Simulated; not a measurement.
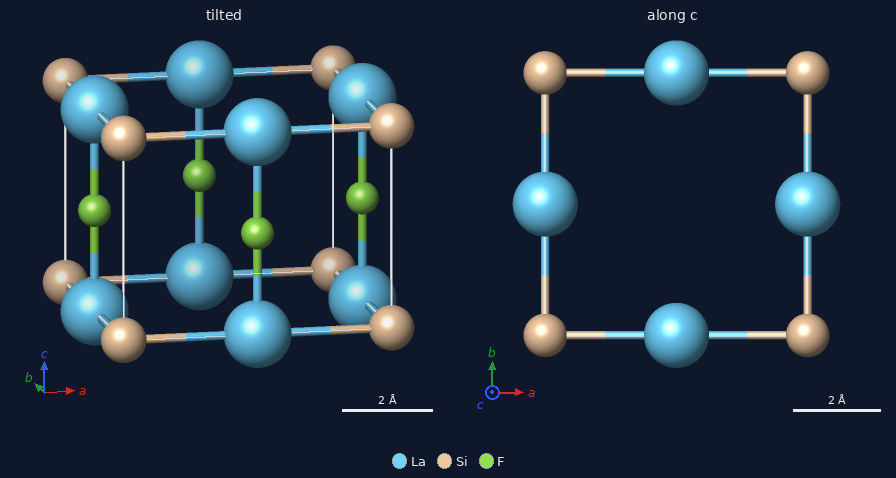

Crystal structure, ball-and-stick style, seen slightly off an axis and along the c axis. The parallelepiped is the conventional unit cell. Cell: a = 6.10 Å, b = 6.10 Å, c = 4.60 Å, α = 90.00°, β = 90.00°, γ = 90.00°.

The model was built from a random cell made by a generator, so it need not be a real form of the compound. Earlier steps of the study may have refined or changed the cell and positions. It went into a calculation with the program.

**Describe the arrangement of the atoms.**

The structure is one of La2SiF2. The space group is P4/mmm (No. 123); the lattice is primitive tetragonal. Content of the cell: 2 La, 1 Si, 2 F (Z = 1). Each La has two Si and two F in a distorted square planar arrangement (about 3.0 Å to Si, 2.3 Å to F). About every Si there are four La in a square planar arrangement at about 3.0 Å. F is coordinated by two La in a linear arrangement at about 2.3 Å. The bonds build a three-dimensional framework.

Run with an electronic-structure code, DFT PBE, scalar-relativistic, plane waves, PAW and these settings: plane waves up to 420 eV, a 6×6×8 k-point mesh, Gaussian smearing of 0.1 eV, no spin polarisation.

**What does the calculation say: metal or gapped?**

A metal: bands cross the Fermi level.

**Give the Bader charge of each element.**

La +1.48 e; Si -1.33 e; F -0.82 e.

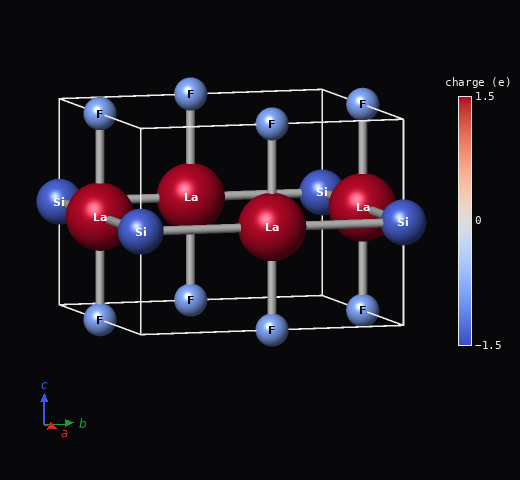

The atoms coloured by those charges. The run's cell of 5 atoms is drawn, so axes and origin can differ from the first picture.

**Does this geometry sit at a stationary point of the energy?**

Yes. All forces vanish to within 0.01 eV/Å. The pressure is 0.0 GPa, close to zero.

Run time: the PBE single point behind this (5 atoms in its input) took 87 s of wall time on one thread of Arm Neoverse V2, with a peak memory of 0.67 GiB. The command was `dft run input.yaml --threads 1 --pin off --max-ram 2560MiB --backend cpu --events-out ev --progress --plain --runs-dir out`. The host was shared, and the program was a development build.
